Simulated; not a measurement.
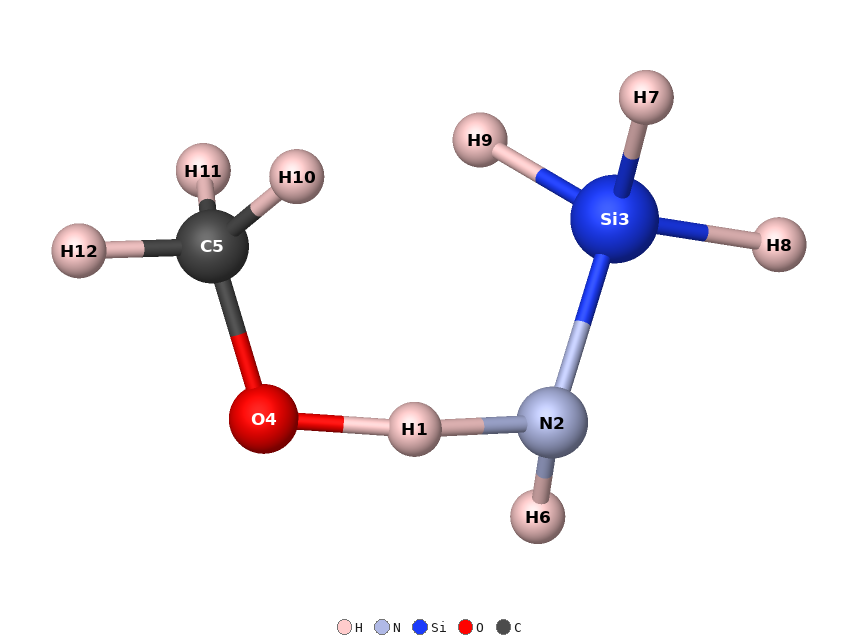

State: neutral, doublet. Sticks follow a distance rule. Harmonic vibrations computed with UKS PBE0-D4/def2-TZVP at a stationary point of the same level.

### Is this a minimum or a saddle point?

A first-order saddle point: one imaginary frequency, 1631i cm⁻¹.

### How many vibrational modes are there, and where do they lie?

30 modes: 1631i, 66, 105, 109, 137, 241, 424, 585, 643, 679, 831, 927, 937, 954, 971, 1089, 1135, 1175, 1332, 1433, 1452, 1496, 1521, 2187, 2213, 2248, 2974, 3037, 3062, 3532 cm⁻¹.

Run time: the PBE0-D4/def2-TZVP vibrational analysis behind this (12 atoms in its input) took 41 s of wall time on 8 threads of AMD EPYC 9R45. The host was shared with other jobs. The program was a development build.
